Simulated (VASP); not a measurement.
## AlSi2P: geometry relaxation (part 1 of 4)

The run: geometry relaxation of AlSi2P (interface cell, 16 atoms in the cell). Method and program: Kohn-Sham DFT of a periodic cell, LDA, VASP PAW LDA potentials, recommended, no spin polarisation (VASP 6.6.1).

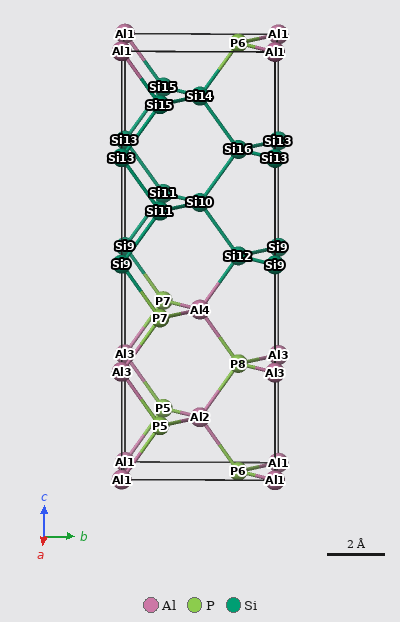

*The input geometry (ball-and-stick view of the cell of the calculation, seen at an oblique angle; atoms are numbered from 1 in the order of the input). An atom can appear more than once, as a periodic image.*

## Summary

| quantity | value |
| --- | --- |
| outcome | converged |
| electrons treated | 64 |
| free energy | −91.4789 eV |
| gap on the k-point mesh | 0.71 eV |
| final volume | 322.56 Å³ |
| largest force (length of the vector) at the end | 0.019 eV/Å |
| hardware | 8 threads of Intel Xeon (Sapphire Rapids), 128 GiB of memory available, shared host |
| wall time | 37 s (CPU time 4.8 min) |
| peak memory | 0.16 GiB |

## INCAR
```
SYSTEM = AlSi2P
  PREC = Accurate
  ENCUT = 220
  EDIFF = 1E-6
  ISMEAR = 0
  SIGMA = 0.05
  LREAL = .FALSE.
  LASPH = .TRUE.
  NELM = 100
  ALGO = Normal
  ISIF = 3
  LWAVE = .FALSE.
  LCHARG = .FALSE.
  GGA = CA
  IBRION = 2
  NSW = 40
  EDIFFG = -0.02
  LATTICE_CONSTRAINTS = .FALSE. .FALSE. .TRUE.
  KPAR = 2
```

## KPOINTS
```
regular mesh
0
G
  3 2 1
  0 0 0
```

## POSCAR
```
AlSi2P
1.0
    3.8596256218      0.0000000000      0.0000000000
    0.0000000000      5.4583349000      0.0000000000
    0.0000000000      0.0000000000     15.4386489397
Al P Si
4 4 8
Direct
    0.0000000000      0.0000000000      0.0000000000
    0.5000000000      0.5000000000      0.1257372039
    0.0000000000      0.0000000000      0.2514744079
    0.5000000000      0.5000000000      0.3772116118
    0.0000000000      0.2500000000      0.1257372039
    0.5000000000      0.7500000000      0.0000000000
    0.0000000000      0.2500000000      0.3772116118
    0.5000000000      0.7500000000      0.2514744079
    0.0000000000      0.0000000000      0.5029488158
    0.5000000000      0.5000000000      0.6272116118
    0.0000000000      0.2500000000      0.6272116118
    0.5000000000      0.7500000000      0.5029488158
    0.0000000000      0.0000000000      0.7514744079
    0.5000000000      0.5000000000      0.8757372039
    0.0000000000      0.2500000000      0.8757372039
    0.5000000000      0.7500000000      0.7514744079
```

Command:
```bash
cat potpaw_LDA.64/Al/POTCAR potpaw_LDA.64/P/POTCAR potpaw_LDA.64/Si/POTCAR > POTCAR
mpirun -np 8 vasp_std > vasp.out
```

## OSZICAR
```
N       E                     dE             d eps       ncg     rms          rms(c)
DAV:   1     0.812166014253E+02    0.81217E+02   -0.14329E+04   352   0.590E+02
DAV:   2    -0.845736632299E+02   -0.16579E+03   -0.15777E+03   444   0.129E+02
DAV:   3    -0.938817121215E+02   -0.93080E+01   -0.92017E+01   448   0.309E+01
DAV:   4    -0.940608594009E+02   -0.17915E+00   -0.17863E+00   448   0.505E+00
DAV:   5    -0.940652569237E+02   -0.43975E-02   -0.43911E-02   448   0.710E-01    0.165E+01
DAV:   6    -0.919372772086E+02    0.21280E+01   -0.27666E+00   408   0.447E+00    0.103E+01
DAV:   7    -0.913346078247E+02    0.60267E+00   -0.24192E+00   436   0.432E+00    0.189E+00
DAV:   8    -0.912965150965E+02    0.38093E-01   -0.26833E-01   400   0.164E+00    0.792E-01
DAV:   9    -0.912971486174E+02   -0.63352E-03   -0.13071E-02   436   0.445E-01    0.209E-01
DAV:  10    -0.912970481502E+02    0.10047E-03   -0.13464E-03   424   0.123E-01    0.101E-01
DAV:  11    -0.912970937198E+02   -0.45570E-04   -0.20031E-04   440   0.470E-02    0.396E-02
DAV:  12    -0.912970977816E+02   -0.40619E-05   -0.19678E-05   432   0.164E-02    0.213E-02
DAV:  13    -0.912970991070E+02   -0.13254E-05   -0.82491E-06   440   0.103E-02    0.666E-03
DAV:  14    -0.912970989547E+02    0.15230E-06   -0.13266E-06   240   0.454E-03
   1 F= -.91297099E+02 E0= -.91297099E+02  d E =-.912971E+02
       N       E                     dE             d eps       ncg     rms          rms(c)
DAV:   1    -0.913850333994E+02   -0.87934E-01   -0.24725E+00   356   0.523E+00    0.124E+00
DAV:   2    -0.913903012368E+02   -0.52678E-02   -0.19599E-01   432   0.155E+00    0.497E-01
DAV:   3    -0.913857988453E+02    0.45024E-02   -0.93056E-03   440   0.358E-01    0.311E-01
DAV:   4    -0.913840136630E+02    0.17852E-02   -0.47425E-03   424   0.230E-01    0.104E-01
DAV:   5    -0.913839558054E+02    0.57858E-04   -0.80195E-04   416   0.983E-02    0.691E-02
DAV:   6    -0.913839323308E+02    0.23475E-04   -0.82151E-05   440   0.315E-02    0.404E-02
DAV:   7    -0.913839264880E+02    0.58429E-05   -0.32242E-05   400   0.213E-02    0.163E-02
DAV:   8    -0.913839264389E+02    0.49042E-07   -0.61829E-06   384   0.804E-03
   2 F= -.91383926E+02 E0= -.91383926E+02  d E =-.868275E-01
       N       E                     dE             d eps       ncg     rms          rms(c)
DAV:   1    -0.913900258765E+02   -0.60994E-02   -0.28209E-01   364   0.177E+00    0.416E-01
DAV:   2    -0.913905778654E+02   -0.55199E-03   -0.22173E-02   432   0.519E-01    0.174E-01
DAV:   3    -0.913900525529E+02    0.52531E-03   -0.10574E-03   436   0.120E-01    0.113E-01
DAV:   4    -0.913898383419E+02    0.21421E-03   -0.57585E-04   424   0.800E-02    0.332E-02
DAV:   5    -0.913898328781E+02    0.54638E-05   -0.97166E-05   440   0.341E-02    0.253E-02
DAV:   6    -0.913898309003E+02    0.19778E-05   -0.76129E-06   432   0.959E-03    0.159E-02
DAV:   7    -0.913898300605E+02    0.83984E-06   -0.34827E-06   336   0.705E-03
   3 F= -.91389830E+02 E0= -.91389830E+02  d E =-.927311E-01
       N       E                     dE             d eps       ncg     rms          rms(c)
DAV:   1    -0.914083943197E+02   -0.18563E-01   -0.49907E-01   352   0.241E+00    0.452E-01
DAV:   2    -0.914097786031E+02   -0.13843E-02   -0.34390E-02   440   0.661E-01    0.202E-01
DAV:   3    -0.914092173650E+02    0.56124E-03   -0.11377E-03   420   0.128E-01    0.133E-01
DAV:   4    -0.914089653687E+02    0.25200E-03   -0.65751E-04   416   0.882E-02    0.408E-02
DAV:   5    -0.914089628663E+02    0.25025E-05   -0.11550E-04   432   0.382E-02    0.240E-02
DAV:   6    -0.914089624037E+02    0.46254E-06   -0.86834E-06   424   0.100E-02
   4 F= -.91408962E+02 E0= -.91408962E+02  d E =-.191323E-01
       N       E                     dE             d eps       ncg     rms          rms(c)
DAV:   1    -0.914108493327E+02   -0.18865E-02   -0.93008E-02   352   0.104E+00    0.198E-01
DAV:   2    -0.914111121196E+02   -0.26279E-03   -0.63990E-03   440   0.285E-01    0.843E-02
DAV:   3    -0.914110077420E+02    0.10438E-03   -0.21182E-04   420   0.554E-02    0.557E-02
DAV:   4    -0.914109628433E+02    0.44899E-04   -0.11886E-04   416   0.374E-02    0.178E-02
DAV:   5    -0.914109622575E+02    0.58576E-06   -0.20254E-05   432   0.161E-02    0.103E-02
DAV:   6    -0.914109621620E+02    0.95558E-07   -0.13994E-06   248   0.434E-03
   5 F= -.91410962E+02 E0= -.91410962E+02  d E =-.211321E-01
       N       E                     dE             d eps       ncg     rms          rms(c)
DAV:   1    -0.914250749264E+02   -0.14113E-01   -0.43168E-01   352   0.225E+00    0.353E-01
DAV:   2    -0.914267644029E+02   -0.16895E-02   -0.23577E-02   440   0.547E-01    0.162E-01
DAV:   3    -0.914265417192E+02    0.22268E-03   -0.42738E-04   424   0.857E-02    0.114E-01
DAV:   4    -0.914264061106E+02    0.13561E-03   -0.50186E-04   416   0.794E-02    0.327E-02
DAV:   5    -0.914264132284E+02   -0.71178E-05   -0.11313E-04   408   0.370E-02    0.199E-02
DAV:   6    -0.914264117175E+02    0.15109E-05   -0.36574E-06   400   0.700E-03    0.135E-02
DAV:   7    -0.914264106645E+02    0.10529E-05   -0.42206E-06   356   0.695E-03    0.270E-03
DAV:   8    -0.914264107446E+02   -0.80030E-07   -0.88512E-07   216   0.329E-03
   6 F= -.91426411E+02 E0= -.91426411E+02  d E =-.154486E-01
       N       E                     dE             d eps       ncg     rms          rms(c)
DAV:   1    -0.914305246751E+02   -0.41140E-02   -0.50767E-01   352   0.244E+00    0.383E-01
DAV:   2    -0.914325018203E+02   -0.19771E-02   -0.27698E-02   440   0.594E-01    0.176E-01
DAV:   3    -0.914322386624E+02    0.26316E-03   -0.50486E-04   420   0.931E-02    0.124E-01
DAV:   4    -0.914320776270E+02    0.16104E-03   -0.58983E-04   424   0.861E-02    0.357E-02
DAV:   5    -0.914320860992E+02   -0.84722E-05   -0.13302E-04   416   0.401E-02    0.217E-02
DAV:   6    -0.914320843037E+02    0.17956E-05   -0.44994E-06   432   0.765E-03    0.148E-02
DAV:   7    -0.914320830636E+02    0.12401E-05   -0.42611E-06   368   0.696E-03    0.326E-03
DAV:   8    -0.914320831508E+02   -0.87237E-07   -0.10235E-06   228   0.347E-03
   7 F= -.91432083E+02 E0= -.91432083E+02  d E =-.211210E-01
       N       E                     dE             d eps       ncg     rms          rms(c)
DAV:   1    -0.914417963199E+02   -0.97133E-02   -0.19469E-01   352   0.147E+00    0.217E-01
DAV:   2    -0.914425087077E+02   -0.71239E-03   -0.10150E-02   424   0.360E-01    0.102E-01
DAV:   3    -0.914424112388E+02    0.97469E-04   -0.20693E-04   424   0.575E-02    0.722E-02
DAV:   4    -0.914423553888E+02    0.55850E-04   -0.18359E-04   416   0.463E-02    0.218E-02
DAV:   5    -0.914423579512E+02   -0.25624E-05   -0.35854E-05   416   0.205E-02    0.117E-02
DAV:   6    -0.914423574014E+02    0.54981E-06   -0.13807E-06   232   0.469E-03
   8 F= -.91442357E+02 E0= -.91442357E+02  d E =-.102743E-01
       N       E                     dE             d eps       ncg     rms          rms(c)
DAV:   1    -0.914578797147E+02   -0.15522E-01   -0.17516E+00   352   0.440E+00    0.664E-01
DAV:   2    -0.914643594346E+02   -0.64797E-02   -0.91820E-02   424   0.108E+00    0.309E-01
DAV:   3    -0.914634852650E+02    0.87417E-03   -0.18742E-03   424   0.173E-01    0.220E-01
DAV:   4    -0.914629810355E+02    0.50423E-03   -0.16418E-03   424   0.138E-01    0.659E-02
DAV:   5    -0.914630044079E+02   -0.23372E-04   -0.32173E-04   424   0.610E-02    0.350E-02
DAV:   6    -0.914629993457E+02    0.50622E-05   -0.14901E-05   428   0.142E-02    0.210E-02
DAV:   7    -0.914629962929E+02    0.30527E-05   -0.12957E-05   424   0.118E-02    0.583E-03
DAV:   8    -0.914629964698E+02   -0.17683E-06   -0.23401E-06   264   0.510E-03
   9 F= -.91462996E+02 E0= -.91462996E+02  d E =-.309133E-01
       N       E                     dE             d eps       ncg     rms          rms(c)
DAV:   1    -0.914385998541E+02    0.24396E-01   -0.69777E+00   352   0.878E+00    0.139E+00
DAV:   2    -0.914647138389E+02   -0.26114E-01   -0.36800E-01   424   0.216E+00    0.634E-01
DAV:   3    -0.914612606675E+02    0.34532E-02   -0.75622E-03   424   0.346E-01    0.459E-01
DAV:   4    -0.914592210770E+02    0.20396E-02   -0.64146E-03   432   0.273E-01    0.136E-01
DAV:   5    -0.914593172497E+02   -0.96173E-04   -0.12820E-03   428   0.121E-01    0.698E-02
DAV:   6    -0.914592939588E+02    0.23291E-04   -0.57421E-05   432   0.282E-02    0.447E-02
DAV:   7    -0.914592810614E+02    0.12897E-04   -0.55277E-05   428   0.241E-02    0.119E-02
DAV:   8    -0.914592818383E+02   -0.77691E-06   -0.10020E-05   408   0.103E-02    0.825E-03
DAV:   9    -0.914592817996E+02    0.38688E-07   -0.34941E-07   220   0.223E-03
  10 F= -.91459282E+02 E0= -.91459282E+02  d E =-.271986E-01
       N       E                     dE             d eps       ncg     rms          rms(c)
DAV:   1    -0.914623320508E+02   -0.30502E-02   -0.21969E+00   352   0.494E+00    0.733E-01
DAV:   2    -0.914703513504E+02   -0.80193E-02   -0.11555E-01   424   0.121E+00    0.339E-01
DAV:   3    -0.914692654414E+02    0.10859E-02   -0.23499E-03   424   0.193E-01    0.240E-01
DAV:   4    -0.914686565795E+02    0.60886E-03   -0.19208E-03   432   0.150E-01    0.748E-02
DAV:   5    -0.914686848733E+02   -0.28294E-04   -0.37948E-04   420   0.659E-02    0.386E-02
DAV:   6    -0.914686794007E+02    0.54726E-05   -0.14167E-05   432   0.139E-02    0.256E-02
DAV:   7    -0.914686761250E+02    0.32757E-05   -0.14277E-05   420   0.122E-02    0.651E-03
DAV:   8    -0.914686763541E+02   -0.22911E-06   -0.26220E-06   272   0.545E-03
  11 F= -.91468676E+02 E0= -.91468676E+02  d E =-.365932E-01
       N       E                     dE             d eps       ncg     rms          rms(c)
DAV:   1    -0.914735843763E+02   -0.49083E-02   -0.19898E-01   352   0.143E+00    0.258E-01
DAV:   2    -0.914742389471E+02   -0.65457E-03   -0.12036E-02   440   0.373E-01    0.110E-01
DAV:   3    -0.914740640388E+02    0.17491E-03   -0.26931E-04   424   0.645E-02    0.716E-02
DAV:   4    -0.914739768947E+02    0.87144E-04   -0.28475E-04   424   0.552E-02    0.275E-02
DAV:   5    -0.914739801646E+02   -0.32699E-05   -0.58868E-05   424   0.254E-02    0.149E-02
DAV:   6    -0.914739794772E+02    0.68739E-06   -0.29818E-06   320   0.591E-03
  12 F= -.91473979E+02 E0= -.91473979E+02  d E =-.530312E-02
       N       E                     dE             d eps       ncg     rms          rms(c)
DAV:   1    -0.914750646653E+02   -0.10845E-02   -0.13743E-01   352   0.119E+00    0.215E-01
DAV:   2    -0.914755225509E+02   -0.45789E-03   -0.83695E-03   448   0.311E-01    0.916E-02
DAV:   3    -0.914753977317E+02    0.12482E-03   -0.17973E-04   416   0.530E-02    0.603E-02
DAV:   4    -0.914753375612E+02    0.60171E-04   -0.19835E-04   424   0.458E-02    0.227E-02
DAV:   5    -0.914753397134E+02   -0.21522E-05   -0.39967E-05   424   0.210E-02    0.127E-02
DAV:   6    -0.914753392606E+02    0.45284E-06   -0.20091E-06   264   0.494E-03
  13 F= -.91475339E+02 E0= -.91475339E+02  d E =-.666291E-02
       N       E                     dE             d eps       ncg     rms          rms(c)
DAV:   1    -0.914771077614E+02   -0.17680E-02   -0.38023E-02   352   0.692E-01    0.125E-01
DAV:   2    -0.914772384069E+02   -0.13065E-03   -0.24649E-03   440   0.177E-01    0.530E-02
DAV:   3    -0.914772032557E+02    0.35151E-04   -0.65855E-05   412   0.326E-02    0.367E-02
DAV:   4    -0.914771871850E+02    0.16071E-04   -0.48848E-05   416   0.234E-02    0.129E-02
DAV:   5    -0.914771867748E+02    0.41021E-06   -0.71475E-06   416   0.995E-03
  14 F= -.91477187E+02 E0= -.91477187E+02  d E =-.184751E-02
       N       E                     dE             d eps       ncg     rms          rms(c)
DAV:   1    -0.914775669725E+02   -0.37979E-03   -0.24639E-02   352   0.557E-01    0.103E-01
DAV:   2    -0.914776553180E+02   -0.88346E-04   -0.16104E-03   432   0.142E-01    0.412E-02
DAV:   3    -0.914776331456E+02    0.22172E-04   -0.42171E-05   420   0.263E-02    0.284E-02
DAV:   4    -0.914776233923E+02    0.97533E-05   -0.30307E-05   416   0.184E-02    0.104E-02
DAV:   5    -0.914776230790E+02    0.31329E-06   -0.42247E-06   360   0.776E-03
  15 F= -.91477623E+02 E0= -.91477623E+02  d E =-.228382E-02
       N       E                     dE             d eps       ncg     rms          rms(c)
DAV:   1    -0.914784997343E+02   -0.87634E-03   -0.34726E-02   352   0.659E-01    0.120E-01
DAV:   2    -0.914786114235E+02   -0.11169E-03   -0.20079E-03   432   0.164E-01    0.497E-02
DAV:   3    -0.914785789599E+02    0.32464E-04   -0.59545E-05   424   0.303E-02    0.320E-02
DAV:   4    -0.914785647158E+02    0.14244E-04   -0.37898E-05   424   0.209E-02    0.121E-02
DAV:   5    -0.914785643148E+02    0.40098E-06   -0.65653E-06   416   0.969E-03
  16 F= -.91478564E+02 E0= -.91478564E+02  d E =-.941236E-03
       N       E                     dE             d eps       ncg     rms          rms(c)
DAV:   1    -0.914785877769E+02   -0.23061E-04   -0.14641E-03   352   0.136E-01    0.271E-02
DAV:   2    -0.914785931373E+02   -0.53605E-05   -0.86284E-05   440   0.336E-02    0.915E-03
DAV:   3    -0.914785918763E+02    0.12611E-05   -0.22079E-06   312   0.620E-03    0.576E-03
DAV:   4    -0.914785914005E+02    0.47575E-06   -0.17086E-06   232   0.457E-03
  17 F= -.91478591E+02 E0= -.91478591E+02  d E =-.968322E-03
       N       E                     dE             d eps       ncg     rms          rms(c)
DAV:   1    -0.914788924404E+02   -0.30056E-03   -0.16176E-02   360   0.443E-01    0.775E-02
DAV:   2    -0.914789599492E+02   -0.67509E-04   -0.10617E-03   448   0.117E-01    0.321E-02
DAV:   3    -0.914789465363E+02    0.13413E-04   -0.31753E-05   424   0.229E-02    0.215E-02
DAV:   4    -0.914789412283E+02    0.53080E-05   -0.16478E-05   440   0.137E-02    0.817E-03
DAV:   5    -0.914789410049E+02    0.22340E-06   -0.20043E-06   260   0.564E-03
  18 F= -.91478941E+02 E0= -.91478941E+02  d E =-.349604E-03
```

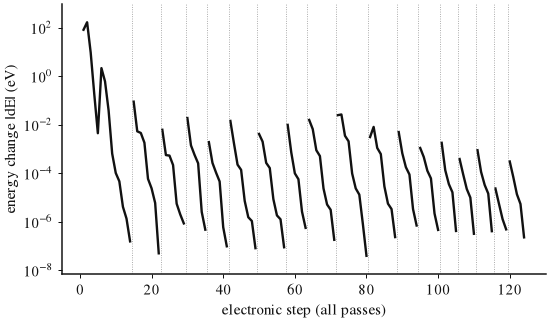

*Convergence of the self-consistent field: energy change |dE| against the electronic step. Each stretch between dotted lines is the SCF of one geometry step of a relaxation.*

The 18 ionic steps take 4 to 14 electronic steps each. The density is held fixed in the first few steps, and dE rises again when its update begins.

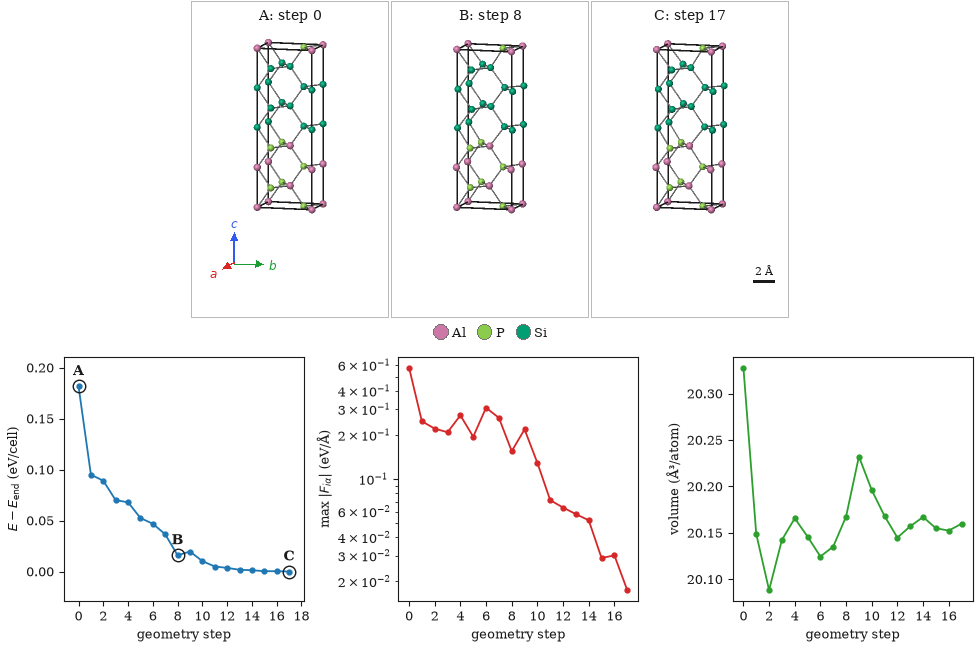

*Frames of the relaxation (ball-and-stick view of the cell of the calculation, seen slightly off an axis) above the curves, on which the letters mark them (steps are counted from 0).*

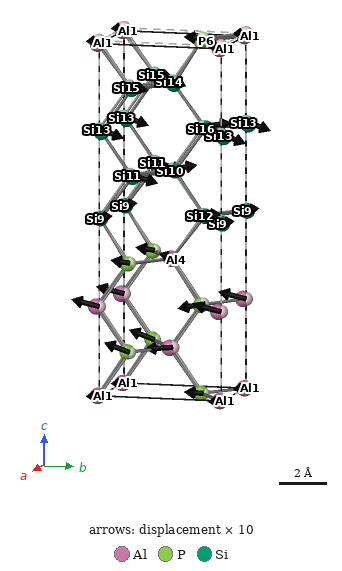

*Start (faint) and end (solid) with the displacements (without the part carried along by the change of the cell) as black arrows, magnified 10 times (ball-and-stick view of the cell of the calculation, seen slightly off an axis).*

The largest moves relative to the cell, 0.13 Å, are those of Al3, Si11 and Si16. Largest moves by element: Si 0.13 Å, Al 0.13 Å, P 0.12 Å. The volume changes by −0.8 %, with a stays at 3.860 Å, b stays at 5.458 Å, c 15.439 → 15.311 Å (−0.8 %). Among the contacts that change: P7–Si9 2.373 → 2.276 Å, Al1–Si15 2.354 → 2.438 Å, P6–Si14 2.354 → 2.277 Å, Al4–Si12 2.373 → 2.437 Å. Among the angles that change: Si9–Si11–Si13 109.2° → 106.4°, Al1–Si15–Si13 109.2° → 106.9°, Si9–Si11–Si10 109.6° → 111.6°. The energy falls by 0.182 eV per cell of the calculation in 17 geometry steps. The largest force component goes from 0.58 to 0.017 eV/Å. (Atoms are counted from 1 in the order of the input.)

## Parts of OUTCAR
```
SYSTEM = AlSi2P
   PREC = Accurate
   ENCUT = 220
   EDIFF = 1E-6
   ISMEAR = 0
   LREAL = .FALSE.
   LASPH = .TRUE.
   NELM = 100
   ISIF = 3
   GGA = CA
   IBRION = 2
   NSW = 40
   EDIFFG = -0.02

 ion  position               nearest neighbor table
   1  0.000  0.000  0.000-  15 2.35   6 2.36   6 2.36   5 2.37
   2  0.500  0.500  0.126-   5 2.36   5 2.36   6 2.37   8 2.37
   3  0.000  0.000  0.251-   8 2.36   8 2.36   7 2.37   5 2.37
   4  0.500  0.500  0.377-   7 2.36   7 2.36   8 2.37  12 2.37
   5  0.000  0.250  0.126-   2 2.36   2 2.36   1 2.37   3 2.37
   6  0.500  0.750  0.000-  14 2.35   1 2.36   1 2.36   2 2.37
   7  0.000  0.250  0.377-   4 2.36   4 2.36   3 2.37   9 2.37
   8  0.500  0.750  0.251-   3 2.36   3 2.36   4 2.37   2 2.37
   9  0.000  0.000  0.503-  11 2.35  12 2.36  12 2.36   7 2.37
  10  0.500  0.500  0.627-  12 2.35  16 2.35  11 2.36  11 2.36
  11  0.000  0.250  0.627-   9 2.35  13 2.35  10 2.36  10 2.36
  12  0.500  0.750  0.503-  10 2.35   9 2.36   9 2.36   4 2.37
  13  0.000  0.000  0.751-  15 2.35  11 2.35  16 2.36  16 2.36
  14  0.500  0.500  0.876-  16 2.35   6 2.35  15 2.36  15 2.36
  15  0.000  0.250  0.876-  13 2.35   1 2.35  14 2.36  14 2.36
  16  0.500  0.750  0.751-  14 2.35  10 2.35  13 2.36  13 2.36
```
